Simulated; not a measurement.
# CH6NOPSi: molecular dynamics

The plan is to follow the molecule's vibrations and see whether its bonds hold. The start is relaxed first. Runs: 285 steps of 1 fs at constant energy, with velocities drawn for 2000 K; 400 steps of 0.5 fs under a Langevin thermostat at 2000 K. SMILES of the start: PO[SiH]1CN1.

All numbers below are computed with an electronic-structure code (UKS PBE-D4/STO-3G).

### 1 The starting structure

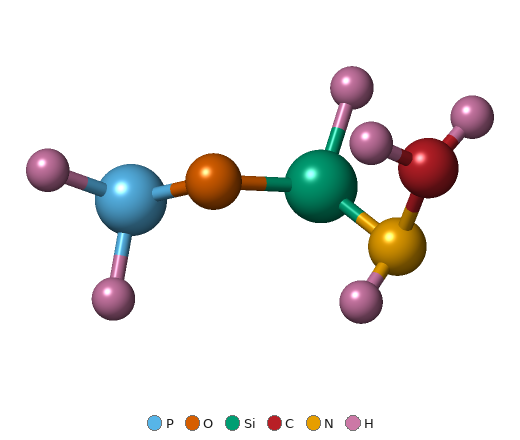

The starting structure, seen from a chosen angle (phosphorus blue, oxygen orange, silicon teal, carbon red, nitrogen amber, hydrogen pink).

Structure file:

```xyz
11

P    -1.5468    1.8917    0.1842
O    -0.4118    0.8775    0.4843
Si   -0.0514   -0.0138   -0.8799
C     1.5636   -1.5471   -0.0260
N     0.1474   -1.5838   -0.4775
H    -1.4774    2.7428    1.3405
H    -2.6601    1.1837    0.6724
H     1.0184    0.6593   -1.7457
H     1.7326   -0.9879    0.9254
H     2.2513   -1.4424   -0.7690
H    -0.5004   -1.8371    0.3119
```

### 2 Relaxing the start

Contents of input.yaml:

```yaml
crystal:
  periodic: [false, false, false]
  atoms:
    - { symbol: P, position_ang: [-1.5468, 1.8917, 0.1842] }
    - { symbol: O, position_ang: [-0.4118, 0.8775, 0.4843] }
    - { symbol: Si, position_ang: [-0.0514, -0.0138, -0.8799] }
    - { symbol: C, position_ang: [1.5636, -1.5471, -0.026] }
    - { symbol: "N", position_ang: [0.1474, -1.5838, -0.4775] }
    - { symbol: H, position_ang: [-1.4774, 2.7428, 1.3405] }
    - { symbol: H, position_ang: [-2.6601, 1.1837, 0.6724] }
    - { symbol: H, position_ang: [1.0184, 0.6593, -1.7457] }
    - { symbol: H, position_ang: [1.7326, -0.9879, 0.9254] }
    - { symbol: H, position_ang: [2.2513, -1.4424, -0.769] }
    - { symbol: H, position_ang: [-0.5004, -1.8371, 0.3119] }
magnetization:
  spin_polarized: true
basis:
  gaussian: { orbitals: STO-3G }
hamiltonian:
  xc: pbe
  dispersion: d4
relax:
  f_tol: 0.02
  max_steps: 40
```

The run is started by

```console
dft run input.yaml --threads 1 --pin off --max-ram 2048MiB --backend cpu --events-out ev --progress --plain --runs-dir out
```

The program printed (excerpt; [...] marks lines left out):

```text
Warning: RAYON_NUM_THREADS=1 ignored (pool sized by the plan → 1); use --threads N
[...]
Functional definition: PBE
[...]
549 factors; integrals over basis functions are off by at most 1.1e-5 eV
[...]
mean field -21561.13347598 eV, -792.3570405812 hartree, gradient 3.4e-5 eV, S^2 0.399193; 5 other end points of the search recorded, 0 dependent functions left out
[...]
reference -21561.13349977 eV, -792.3570414553 hartree; 28, 28 occupied and 11, 11 virtual orbitals, 549 factors
relax step   1: F+E_penalty+E_count = -21561.39832128 eV  Δ(F+E_penalty+E_count) = +0.000e0 eV  max|allowed force component| = 6.599e0 eV/Å  Δτ_max = 0.0000 Å  (109 SCF iters, accepted)
[...]
relax step   3: F+E_penalty+E_count = -21563.78313269 eV  Δ(F+E_penalty+E_count) = -8.416e-1 eV  max|allowed force component| = 1.779e0 eV/Å  Δτ_max = 0.1937 Å  (47 SCF iters, accepted)
[...]
relax step   5: F+E_penalty+E_count = -21564.37150683 eV  Δ(F+E_penalty+E_count) = -2.398e-1 eV  max|allowed force component| = 1.729e0 eV/Å  Δτ_max = 0.1867 Å  (37 SCF iters, accepted)
[...]
relax step   7: F+E_penalty+E_count = -21565.03505818 eV  Δ(F+E_penalty+E_count) = -3.534e-1 eV  max|allowed force component| = 1.685e0 eV/Å  Δτ_max = 0.1935 Å  (36 SCF iters, accepted)
[...]
relax step   9: F+E_penalty+E_count = -21565.46684866 eV  Δ(F+E_penalty+E_count) = -1.845e-1 eV  max|allowed force component| = 7.350e-1 eV/Å  Δτ_max = 0.2000 Å  (27 SCF iters, accepted)
[...]
relax step  10: F+E_penalty+E_count = -21565.48195044 eV  Δ(F+E_penalty+E_count) = -1.510e-2 eV  max|allowed force component| = 8.986e-1 eV/Å  Δτ_max = 0.1126 Å  (28 SCF iters, accepted)
[...]
551 factors; integrals over basis functions are off by at most 1.3e-5 eV
mean field -21565.25701957 eV, -792.5085780130 hartree, gradient 1.1e-5 eV, S^2 0.000000; 0 other end points of the search recorded, 0 dependent functions left out
[...]
```

### 3 The log goes on: start relaxed

The log, continued:

```text
reference -21565.25704359 eV, -792.5085788959 hartree; 28, 28 occupied and 11, 11 virtual orbitals, 551 factors
relax step  11: F+E_penalty+E_count = -21565.50860827 eV  Δ(F+E_penalty+E_count) = -2.666e-2 eV  max|allowed force component| = 2.235e-1 eV/Å  Δτ_max = 0.0296 Å  (29 SCF iters, accepted)
these checks for a lower state are left out or cut short: starts, cluster_reference, orbital_swaps, neighbouring_geometries, increment
551 factors; integrals over basis functions are off by at most 1.3e-5 eV
mean field evaluation 128: about -21565.2631 eV, gradient 2.5e-5 eV
mean field -21565.26309981 eV, -792.5088014576 hartree, gradient 2.5e-5 eV, S^2 0.000000; 0 other end points of the search recorded, 0 dependent functions left out
the calculation of the forces begins
reference -21565.26312393 eV, -792.5088023440 hartree; 28, 28 occupied and 11, 11 virtual orbitals, 551 factors
relax step  12: F+E_penalty+E_count = -21565.51351202 eV  Δ(F+E_penalty+E_count) = -4.904e-3 eV  max|allowed force component| = 8.893e-2 eV/Å  Δτ_max = 0.1024 Å  (27 SCF iters, accepted)
these checks for a lower state are left out or cut short: starts, cluster_reference, orbital_swaps, neighbouring_geometries, increment
551 factors; integrals over basis functions are off by at most 1.3e-5 eV
mean field -21565.26483980 eV, -792.5088654013 hartree, gradient 1.2e-5 eV, S^2 0.000000; 0 other end points of the search recorded, 0 dependent functions left out
the calculation of the forces begins
reference -21565.26486398 eV, -792.5088662897 hartree; 28, 28 occupied and 11, 11 virtual orbitals, 551 factors
relax step  13: F+E_penalty+E_count = -21565.51459622 eV  Δ(F+E_penalty+E_count) = -1.084e-3 eV  max|allowed force component| = 4.845e-2 eV/Å  Δτ_max = 0.0590 Å  (28 SCF iters, accepted)
these checks for a lower state are left out or cut short: starts, cluster_reference, orbital_swaps, neighbouring_geometries, increment
551 factors; integrals over basis functions are off by at most 1.3e-5 eV
mean field -21565.26519941 eV, -792.5088786166 hartree, gradient 1.4e-5 eV, S^2 0.000000; 0 other end points of the search recorded, 0 dependent functions left out
the calculation of the forces begins
reference -21565.26522358 eV, -792.5088795048 hartree; 28, 28 occupied and 11, 11 virtual orbitals, 551 factors
relax step  14: F+E_penalty+E_count = -21565.51499986 eV  Δ(F+E_penalty+E_count) = -4.036e-4 eV  max|allowed force component| = 2.173e-2 eV/Å  Δτ_max = 0.0127 Å  (24 SCF iters, accepted)
these checks for a lower state are left out or cut short: starts, cluster_reference, orbital_swaps, neighbouring_geometries, increment
551 factors; integrals over basis functions are off by at most 1.3e-5 eV
mean field -21565.26541626 eV, -792.5088865857 hartree, gradient 1.4e-5 eV, S^2 0.000000; 0 other end points of the search recorded, 0 dependent functions left out
the calculation of the forces begins
reference -21565.26544043 eV, -792.5088874740 hartree; 28, 28 occupied and 11, 11 virtual orbitals, 551 factors
relax step  15: F+E_penalty+E_count = -21565.51522235 eV  Δ(F+E_penalty+E_count) = -2.225e-4 eV  max|allowed force component| = 1.613e-2 eV/Å  Δτ_max = 0.0201 Å  (29 SCF iters, accepted)
these checks for a lower state are left out or cut short: starts, cluster_reference, orbital_swaps, neighbouring_geometries, increment
551 factors; integrals over basis functions are off by at most 1.3e-5 eV
mean field -21565.26562439 eV, -792.5088942345 hartree, gradient 1.4e-5 eV, S^2 0.000000; 0 other end points of the search recorded, 0 dependent functions left out
the calculation of the forces begins
reference -21565.26564856 eV, -792.5088951226 hartree; 28, 28 occupied and 11, 11 virtual orbitals, 551 factors
relax step  16: F+E_penalty+E_count = -21565.51535790 eV  Δ(F+E_penalty+E_count) = -1.355e-4 eV  max|allowed force component| = 2.078e-2 eV/Å  Δτ_max = 0.0231 Å  (29 SCF iters, accepted)
these checks for a lower state are left out or cut short: starts, cluster_reference, orbital_swaps, neighbouring_geometries, increment
551 factors; integrals over basis functions are off by at most 1.2e-5 eV
mean field evaluation 160: about -21565.2658 eV, gradient 1.2e-4 eV
mean field -21565.26575270 eV, -792.5088989498 hartree, gradient 1.4e-5 eV, S^2 0.000000; 0 other end points of the search recorded, 0 dependent functions left out
the calculation of the forces begins
reference -21565.26577687 eV, -792.5088998377 hartree; 28, 28 occupied and 11, 11 virtual orbitals, 551 factors
relax step  17: F+E_penalty+E_count = -21565.51542975 eV  Δ(F+E_penalty+E_count) = -7.186e-5 eV  max|allowed force component| = 2.636e-2 eV/Å  Δτ_max = 0.0248 Å  (29 SCF iters, accepted)
these checks for a lower state are left out or cut short: starts, cluster_reference, orbital_swaps, neighbouring_geometries, increment
551 factors; integrals over basis functions are off by at most 1.2e-5 eV
mean field -21565.26580620 eV, -792.5089009156 hartree, gradient 2.0e-5 eV, S^2 0.000000; 0 other end points of the search recorded, 0 dependent functions left out
the calculation of the forces begins
reference -21565.26583036 eV, -792.5089018035 hartree; 28, 28 occupied and 11, 11 virtual orbitals, 551 factors
relax step  18: F+E_penalty+E_count = -21565.51546099 eV  Δ(F+E_penalty+E_count) = -3.124e-5 eV  max|allowed force component| = 1.487e-2 eV/Å  Δτ_max = 0.0132 Å  (23 SCF iters, accepted)
551 factors; integrals over basis functions are off by at most 1.2e-5 eV
mean field -21565.26580620 eV, -792.5089009156 hartree, gradient 2.0e-5 eV, S^2 0.000000; 1 other end points of the search recorded, 0 dependent functions left out
the calculation of the forces begins
reference -21565.26583036 eV, -792.5089018035 hartree; 28, 28 occupied and 11, 11 virtual orbitals, 551 factors
Total energy: -21565.51548515 eV, -792.5180764478 hartree
Atom 0 at    -1.713333     1.883716     0.060011 Å, force    -0.008350     0.003029     0.007319 eV/Å
Atom 1 at    -0.321904     0.975922     0.689196 Å, force     0.002455     0.001522    -0.002028 eV/Å
Atom 2 at     0.386187     0.066049    -0.597546 Å, force    -0.005995     0.003418     0.006891 eV/Å
Atom 3 at     1.527712    -1.246206    -0.042801 Å, force     0.006000    -0.001048     0.002835 eV/Å
Atom 4 at     0.160943    -1.754569    -0.692862 Å, force    -0.003427    -0.001439    -0.007733 eV/Å
Atom 5 at    -1.523080     2.983091     0.959620 Å, force    -0.003311    -0.014874    -0.005107 eV/Å
Atom 6 at    -2.666335     1.295248     0.960340 Å, force     0.012477     0.009714    -0.005515 eV/Å
Atom 7 at     0.558770     0.736327    -1.882141 Å, force     0.000336     0.002550    -0.000982 eV/Å
Atom 8 at     1.681031    -1.463670     1.028735 Å, force    -0.000412    -0.000151    -0.002502 eV/Å
Atom 9 at     2.400759    -1.543150    -0.650159 Å, force    -0.001802    -0.000781     0.002652 eV/Å
Atom 10 at    -0.425350    -1.989858     0.188206 Å, force     0.002031    -0.001941     0.004169 eV/Å
Dipole moment:    -0.156077     0.411049     0.204518 e Å
```

Wall time 43 s (1 thread of Intel Xeon 6975P-C (Granite Rapids), shared host); peak memory 0.21 GiB.

Relaxation path:

| step | energy from step 1 (eV) | largest force component (eV/Å) |
| --- | --- | --- |
| 1 | 0.0000 | 6.5993 |
| 2 | -1.5432 | 3.6631 |
| 3 | -2.3848 | 1.7787 |
| 4 | -2.7334 | 0.8790 |
| 5 | -2.9732 | 1.7294 |
| 6 | -3.2833 | 2.4514 |
| 7 | -3.6367 | 1.6852 |
| 8 | -3.8840 | 1.9083 |
| 9 | -4.0685 | 0.7350 |
| 10 | -4.0836 | 0.8986 |
| 11 | -4.1103 | 0.2235 |
| 12 | -4.1152 | 0.0889 |
| 13 | -4.1163 | 0.0485 |
| 14 | -4.1167 | 0.0217 |
| 15 | -4.1169 | 0.0161 |
| 16 | -4.1170 | 0.0208 |
| 17 | -4.1171 | 0.0264 |
| 18 | -4.1171 | 0.0149 |

Step 1 is the start.

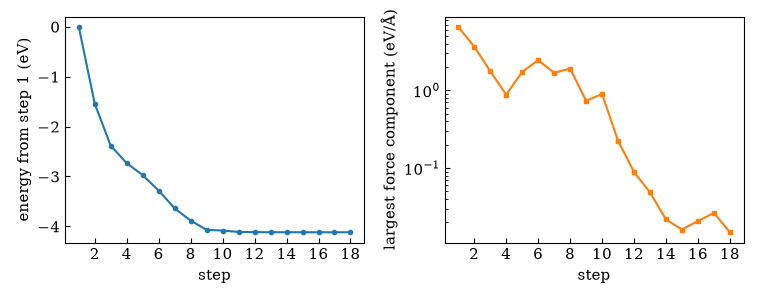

How energy and force went from step to step.

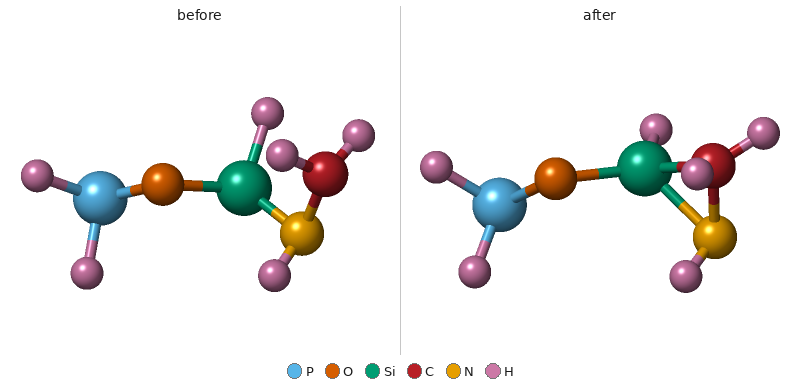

Before and after, at one scale.

After: Bond lengths: P1–O2 1.777 Å, O2–Si3 1.728 Å, Si3–C4 1.826 Å, Si3–N5 1.837 Å, C4–N5 1.597 Å, P1–H6 1.433 Å, P1–H7 1.437 Å, Si3–H8 1.459 Å, C4–H9 1.104 Å, C4–H10 1.104 Å, N5–H11 1.084 Å. Angles (14 of 19 angles, heavy atoms first): P1–O2–Si3 109.0°, O2–Si3–C4 114.1°, O2–Si3–N5 120.7°, C4–Si3–N5 51.7°, Si3–C4–N5 64.5°, Si3–N5–C4 63.8°, O2–P1–H6 93.8°, O2–P1–H7 95.1°, O2–Si3–H8 117.5°, C4–Si3–H8 121.6°, N5–Si3–H8 115.1°, Si3–C4–H9 121.6°, Si3–C4–H10 121.4°, N5–C4–H9 116.8°.

Pairs that crossed the distance rule for bonds on the way: came closer Si3–C4.

### 4 Run 1

285 steps of 1 fs at constant energy, with velocities drawn for 2000 K, from the relaxed start.

Contents of input.yaml:

```yaml
crystal:
  periodic: [false, false, false]
  atoms:
    - { symbol: P, position_ang: [-1.713333, 1.883716, 0.060011] }
    - { symbol: O, position_ang: [-0.321904, 0.975922, 0.689196] }
    - { symbol: Si, position_ang: [0.386187, 0.066049, -0.597546] }
    - { symbol: C, position_ang: [1.527712, -1.246206, -0.042801] }
    - { symbol: "N", position_ang: [0.160943, -1.754569, -0.692862] }
    - { symbol: H, position_ang: [-1.52308, 2.983091, 0.95962] }
    - { symbol: H, position_ang: [-2.666335, 1.295248, 0.96034] }
    - { symbol: H, position_ang: [0.55877, 0.736327, -1.882141] }
    - { symbol: H, position_ang: [1.681031, -1.46367, 1.028735] }
    - { symbol: H, position_ang: [2.400759, -1.54315, -0.650159] }
    - { symbol: H, position_ang: [-0.42535, -1.989858, 0.188206] }
magnetization:
  spin_polarized: true
basis:
  gaussian: { orbitals: STO-3G }
hamiltonian:
  xc: pbe
  dispersion: d4
md:
  timestep: 1.0
  n_steps: 285
  ensemble: nve
  temperature: 2000.0
  initial_velocities: maxwell_boltzmann
  seed: 375086
```

The run is started by

```console
dft run input.yaml --threads 1 --pin off --max-ram 2048MiB --backend cpu --events-out ev --progress --plain --runs-dir out
```

The program printed (excerpt; [...] marks lines left out):

```text
Warning: RAYON_NUM_THREADS=1 ignored (pool sized by the plan → 1); use --threads N
[...]
[... 1 set-up line as earlier in the session ...]
[...]
541 factors; integrals over basis functions are off by at most 8.7e-6 eV
[...]
mean field -21565.26580649 eV, -792.5089009262 hartree, gradient 2.0e-5 eV, S^2 0.000000; 0 other end points of the search recorded, 0 dependent functions left out
[...]
reference -21565.26583075 eV, -792.5089018179 hartree; 28, 28 occupied and 11, 11 virtual orbitals, 541 factors
md step     0: t =     0.00 fs  T =  2000.0 K  F+E_penalty+E_count = -21565.51546129 eV  E_kin = 2.326680 eV  conserved = -21563.18878131 eV  (27 SCF iters)
[...]
md step    17: t =    17.00 fs  T =  1132.9 K  F+E_penalty+E_count = -21564.48585213 eV  E_kin = 1.317926 eV  conserved = -21563.16792607 eV  (30 SCF iters, 5 dispersion substeps)
[...]
md step    34: t =    34.00 fs  T =   747.0 K  F+E_penalty+E_count = -21564.03692862 eV  E_kin = 0.869034 eV  conserved = -21563.16789429 eV  (30 SCF iters, 5 dispersion substeps)
[...]
md step    51: t =    51.00 fs  T =  1115.3 K  F+E_penalty+E_count = -21564.47778701 eV  E_kin = 1.297475 eV  conserved = -21563.18031151 eV  (30 SCF iters, 5 dispersion substeps)
[...]
md step    68: t =    68.00 fs  T =   981.0 K  F+E_penalty+E_count = -21564.31313640 eV  E_kin = 1.141243 eV  conserved = -21563.17189347 eV  (28 SCF iters, 5 dispersion substeps)
md step    69: t =    69.00 fs  T =   931.9 K  F+E_penalty+E_count = -21564.24437639 eV  E_kin = 1.084153 eV  conserved = -21563.16022311 eV  (29 SCF iters, 5 dispersion substeps)
md step    70: t =    70.00 fs  T =  1014.4 K  F+E_penalty+E_count = -21564.35334707 eV  E_kin = 1.180120 eV  conserved = -21563.17322710 eV  (28 SCF iters, 5 dispersion substeps)
```

### 5 The log goes on: dynamics from the start

The log, continued (excerpt; [...] marks lines left out):

```text
md step    71: t =    71.00 fs  T =  1110.2 K  F+E_penalty+E_count = -21564.47366169 eV  E_kin = 1.291566 eV  conserved = -21563.18209576 eV  (29 SCF iters, 5 dispersion substeps)
[...]
md step    94: t =    94.00 fs  T =   983.7 K  F+E_penalty+E_count = -21564.30925486 eV  E_kin = 1.144333 eV  conserved = -21563.16492204 eV  (30 SCF iters, 5 dispersion substeps)
[...]
md step   117: t =   117.00 fs  T =  1475.6 K  F+E_penalty+E_count = -21564.89947342 eV  E_kin = 1.716607 eV  conserved = -21563.18286620 eV  (28 SCF iters, 5 dispersion substeps)
[...]
md step   140: t =   140.00 fs  T =  1057.7 K  F+E_penalty+E_count = -21564.40520704 eV  E_kin = 1.230426 eV  conserved = -21563.17478153 eV  (28 SCF iters, 5 dispersion substeps)
[...]
md step   161: t =   161.00 fs  T =  1369.4 K  F+E_penalty+E_count = -21564.77297358 eV  E_kin = 1.593126 eV  conserved = -21563.17984769 eV  (30 SCF iters, 5 dispersion substeps)
md step   162: t =   162.00 fs  T =  1363.6 K  F+E_penalty+E_count = -21564.76474780 eV  E_kin = 1.586327 eV  conserved = -21563.17842061 eV  (29 SCF iters, 5 dispersion substeps)
```

### 6 The log goes on: dynamics from the start

Output, continued (excerpt; [...] marks lines left out):

```text
md step   163: t =   163.00 fs  T =  1279.9 K  F+E_penalty+E_count = -21564.66066059 eV  E_kin = 1.488971 eV  conserved = -21563.17168992 eV  (30 SCF iters, 5 dispersion substeps)
[...]
md step   181: t =   181.00 fs  T =  1177.2 K  F+E_penalty+E_count = -21564.54993582 eV  E_kin = 1.369482 eV  conserved = -21563.18045373 eV  (28 SCF iters, 5 dispersion substeps)
[...]
md step   199: t =   199.00 fs  T =  1090.0 K  F+E_penalty+E_count = -21564.43828833 eV  E_kin = 1.268040 eV  conserved = -21563.17024833 eV  (30 SCF iters, 5 dispersion substeps)
[...]
md step   217: t =   217.00 fs  T =  1130.9 K  F+E_penalty+E_count = -21564.49617751 eV  E_kin = 1.315565 eV  conserved = -21563.18061285 eV  (30 SCF iters, 5 dispersion substeps)
[...]
Atom 1 at    -0.546021     1.512848    -0.610180 Å, force     1.594416    -1.710732    -1.408205 eV/Å
Atom 2 at     0.571709     0.164084    -0.297984 Å, force     0.489710    -1.692072    -0.705034 eV/Å
Atom 3 at     0.416540    -1.673371     0.150086 Å, force     1.403868     0.660521    -1.699511 eV/Å
Atom 4 at     0.908435    -1.412222    -1.419431 Å, force    -2.868719     2.004418     0.951903 eV/Å
Atom 5 at    -2.754483     1.955359    -0.089131 Å, force     0.422062     0.764593     0.538215 eV/Å
Atom 6 at    -1.059868     2.788910     1.201786 Å, force    -1.018730     0.248657    -0.236661 eV/Å
Atom 7 at     1.708555     0.745184     0.374354 Å, force     0.554843     0.124274    -0.117374 eV/Å
Atom 8 at    -0.580534    -2.137632     0.128227 Å, force     0.176948    -0.616310     0.618670 eV/Å
Atom 9 at     1.329259    -2.256560     0.498547 Å, force    -1.524484     0.597100     0.900443 eV/Å
Atom 10 at    -0.169813    -1.438939    -1.805275 Å, force     1.676855     0.117276    -0.248261 eV/Å
Dipole moment:    -0.387270     0.284461     0.220669 e Å
```

It took 8.6 min on 1 thread of Intel Xeon 6975P-C (Granite Rapids), shared host; peak memory 0.13 GiB.

### 7 What the atoms did

The trajectory, every 21 steps (energies from step 0):

| time (fs) | T (K) | potential energy change (meV/atom) | total energy change (meV/atom) |
| --- | --- | --- | --- |
| 0.0 | 2000 | 0.0 | 0.00 |
| 21.0 | 1056 | 101.2 | 1.41 |
| 42.0 | 632 | 146.5 | 1.80 |
| 63.0 | 971 | 110.6 | 1.75 |
| 84.0 | 748 | 134.7 | 2.25 |
| 105.0 | 1049 | 102.5 | 1.95 |
| 126.0 | 1083 | 98.3 | 1.28 |
| 147.0 | 1002 | 106.1 | 0.57 |
| 168.0 | 1295 | 75.6 | 1.07 |
| 189.0 | 851 | 123.9 | 2.38 |
| 210.0 | 1203 | 85.6 | 1.33 |
| 231.0 | 1180 | 87.7 | 0.93 |
| 252.0 | 830 | 125.0 | 1.21 |
| 273.0 | 1193 | 87.3 | 1.92 |
| 285.0 | 1023 | 104.9 | 1.57 |

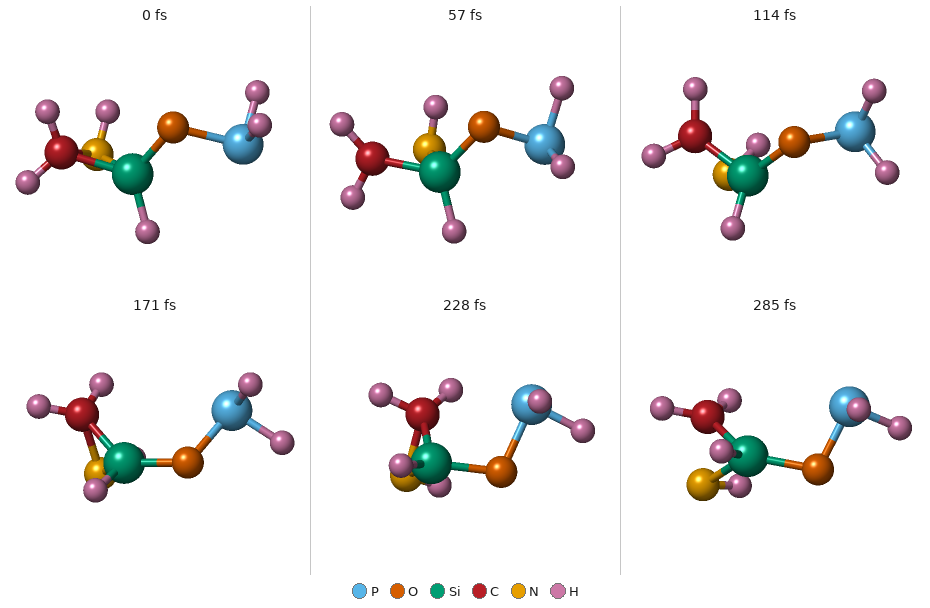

Six frames of the run, seen from a chosen angle. Sticks join atoms within a bonding distance in each frame.

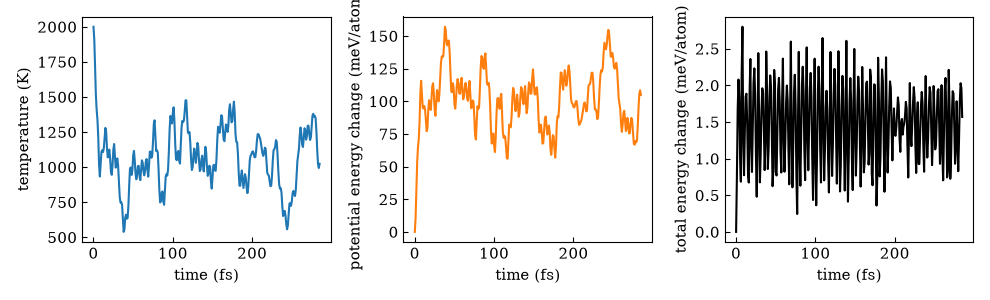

Time series of the run, each on its own scale.

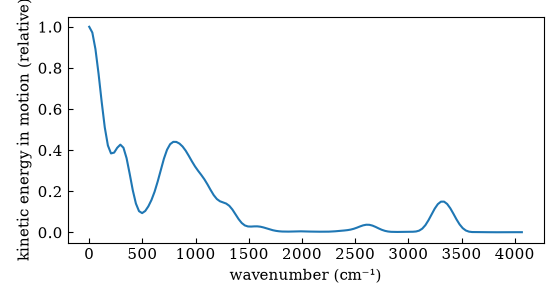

Power spectrum of the mass-weighted velocities; a run of 285 fs resolves no finer than about 230 cm⁻¹.

(Part 1 of 2 ends here.)
